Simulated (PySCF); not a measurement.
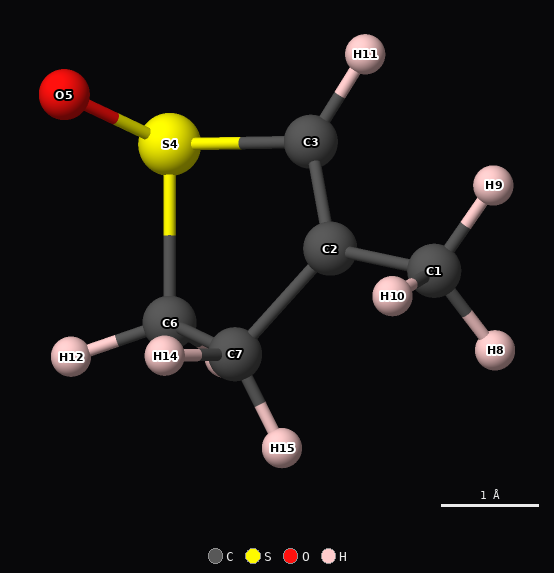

Figure 1. The structure as given in the input (ball-and-stick view, seen at a tilt; atoms are numbered from 1 in the order of the input). Bond lengths as drawn: C–C 1.32 to 1.52 Å, C–H 1.07 to 1.09 Å, C–S 1.81 to 1.86 Å and O–S 1.47 Å.

## Excited-state calculation of C5H8OS

The run: excited-state calculation of C5H8OS. Method and program: TDDFT PBE0/def2-SVPD, vertical, gas phase, core orbitals frozen in the response (PySCF 2.14.0).

The geometry comes from this level: GFN2-xTB.

Input
```
{"job": {"kind": "uv", "xc": "PBE0", "basis": "def2-SVPD", "nstates": 6, "ntriplets": 2}, "charge": 0, "multiplicity": 1}
C      2.039379     0.385144     0.162298
C      0.558014     0.312270     0.002679
C     -0.251422     1.331191    -0.235093
S     -2.012320     0.900809    -0.276682
O     -2.494749     1.066438     1.097822
C     -1.503223    -0.878611    -0.483009
C     -0.124111    -1.020670     0.139200
H      2.527601    -0.219190    -0.601712
H      2.390582     1.409764     0.079100
H      2.327714    -0.010543     1.135410
H      0.029416     2.364004    -0.324278
H     -2.260057    -1.511215    -0.027064
H     -1.476826    -1.046221    -1.558495
H     -0.210392    -1.260505     1.203259
H      0.455980    -1.814675    -0.335347
```

The first line tells a small driver script what to run in PySCF; the rest is the geometry in Å.

Run on 1 CPU thread, shared host.

Run as:
```bash
OMP_NUM_THREADS=1 python <driver script> task.json out
```

What the program printed
```
coarse grid: 13104 points
cycle   1  E = -667.7117219048  dE =  1.207e+00  |g| = 8.459e-01  |ddm| = 6.458e+00
cycle   2  E = -666.9806096643  dE =  7.311e-01  |g| = 2.027e+00  |ddm| = 4.022e+00
cycle   3  E = -667.8532976618  dE = -8.727e-01  |g| = 2.149e-01  |ddm| = 3.196e+00
cycle   4  E = -667.8628455595  dE = -9.548e-03  |g| = 1.046e-01  |ddm| = 6.629e-01
cycle   5  E = -667.8656765776  dE = -2.831e-03  |g| = 1.705e-02  |ddm| = 3.152e-01
cycle   6  E = -667.8657505145  dE = -7.394e-05  |g| = 4.332e-03  |ddm| = 6.450e-02
cycle   7  E = -667.8657549078  dE = -4.393e-06  |g| = 1.030e-03  |ddm| = 8.709e-03
final grid: 121976 points
cycle   8  E = -667.9476141708  dE = -2.717e-05  |g| = 1.085e-02  |ddm| = 1.374e-01
cycle   9  E = -667.9475616249  dE =  5.255e-05  |g| = 1.859e-02  |ddm| = 5.041e-02
cycle  10  E = -667.9476414597  dE = -7.983e-05  |g| = 3.099e-03  |ddm| = 3.519e-02
cycle  11  E = -667.9476434421  dE = -1.982e-06  |g| = 2.668e-04  |ddm| = 4.308e-03
cycle  12  E = -667.9476434579  dE = -1.575e-08  |g| = 1.370e-04  |ddm| = 1.345e-03
cycle  13  E = -667.9476434620  dE = -4.107e-09  |g| = 4.515e-05  |ddm| = 3.365e-04
cycle  14  E = -667.9476434624  dE = -4.443e-10  |g| = 1.761e-05  |ddm| = 1.413e-04
```

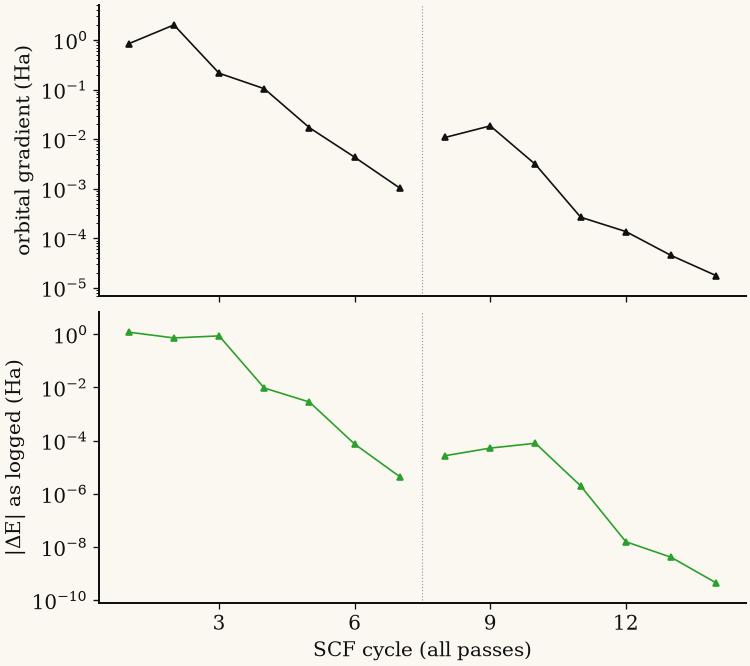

Figure 2. Convergence of the self-consistent field: orbital gradient and size of the energy change against the SCF cycle. The dotted line marks the change from a coarse to the final integration grid. The first 7 cycles use a coarse grid, the final grid takes over at cycle 8, and the field converges after 14 cycles in all.

```
converged SCF energy = -667.9476434624

Static polarisability (au): isotropic 81.112, principal 65.664 78.896 98.775

Singlet excitations
state   eV       nm        f      main configurations
  1   4.5491    272.5   0.00208   H->L 0.98
  2   5.6402    219.8   0.00813   H-1->L 0.72, H-2->L 0.23
  3   5.6738    218.5   0.03321   H->L+2 0.46, H->L+1 0.41
  4   6.1118    202.9   0.01366   H->L+2 0.47, H->L+1 0.45
  5   6.4546    192.1   0.01334   H->L+3 0.80, H->L+1 0.08
  6   6.5299    189.9   0.18315   H-2->L 0.62, H-1->L 0.17

Triplet excitations (Tamm-Dancoff, eV): 4.2216 4.2729
```

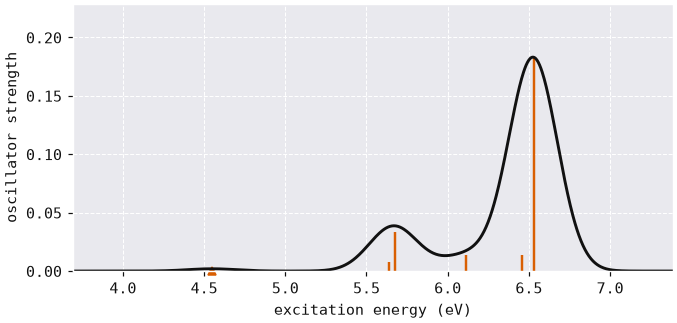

Figure 3. Computed excitations as sticks (degenerate states added up, dark ones marked on the axis), with a Gaussian envelope of 0.35 eV full width at half maximum, scaled to the tallest. Of the 6 states the lowest lies at 4.55 eV (f = 0.002); the strongest line is at 6.53 eV, or 190 nm (f = 0.183).

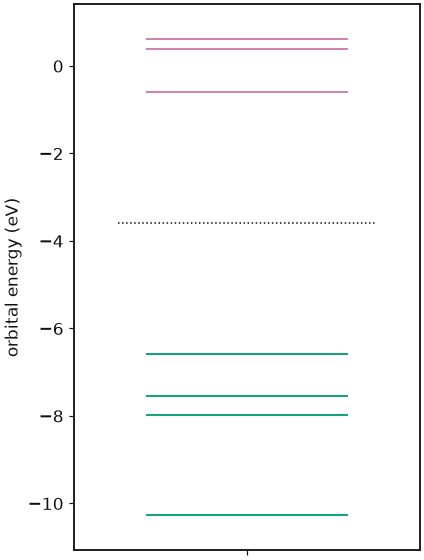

Figure 4. Orbital energies near the frontier; the dotted line parts filled from empty levels, and levels within 0.02 eV of each other stand side by side. Highest filled −6.58 eV, lowest empty −0.60 eV, 5.98 eV apart.

Results in brief

```tsv
quantity	value
outcome	converged
total energy	−667.947643 hartree
HOMO	−6.58 eV
LUMO	−0.60 eV
dipole moment	4.75 D
mean polarisability	81.11 a.u.
lowest singlet excitation	4.55 eV
wall time	39 s
peak memory	0.88 GiB
```

Hardware: one thread of Arm Neoverse V2. The machine was shared with other jobs.
